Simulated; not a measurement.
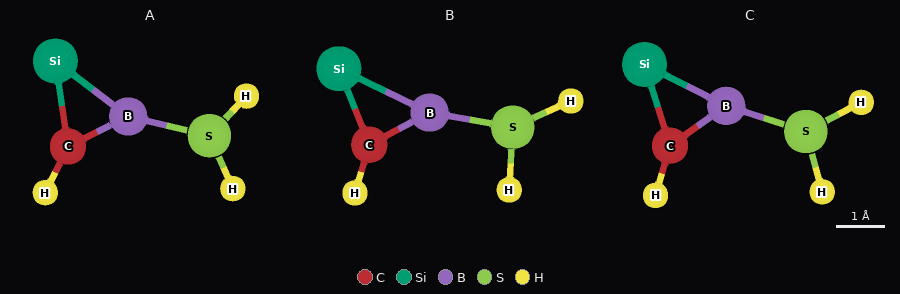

3 geometries from one relaxation of CH₃BSSi, in shuffled order. A ball-and-stick model, seen face on.



Method: RKS PBE-D4/def2-SVP. (force threshold 0.03 eV/Å; at most 250 steps)

Question: Order the frames from highest to lowest energy.

Answer: B, C, A. They are steps 0, 2, 10, at +36.0 kcal/mol, +4.79 kcal/mol relative to the last. The energy falls by 36.0 kcal/mol in 8 accepted moves (10 points after the start). The largest force component goes from 3.4 to 0.0098 eV/Å. The line search rejected the trial steps at points 6, 8 of the run, counted from 0. The atom that moves furthest after the best rigid fit is an H atom (0.57 Å). Largest moves by element: H 0.57 Å, S 0.45 Å, Si 0.40 Å, B 0.10 Å, C 0.05 Å. Near-neighbour distances that change, for instance: B–Si 2.143 → 1.953 Å, C–Si 1.745 → 1.837 Å, H–S 1.343 → 1.400 Å, B–S 1.797 → 1.831 Å. Among the angles between lasting bonds that change: B–S–H 145.0° → 105.7°, H–S–H 116.6° → 91.7°, B–S–H 96.4° → 113.5°.

Time and hardware: the run behind this (7 atoms in its input) needed 12 s of wall time on 2 threads of Intel Xeon Platinum 8488C. The command was `dft run in.yaml --threads 2 --pin off --events-out ev --progress --plain --max-ram 4352MiB`. The host was shared with other jobs. The program was a development build.
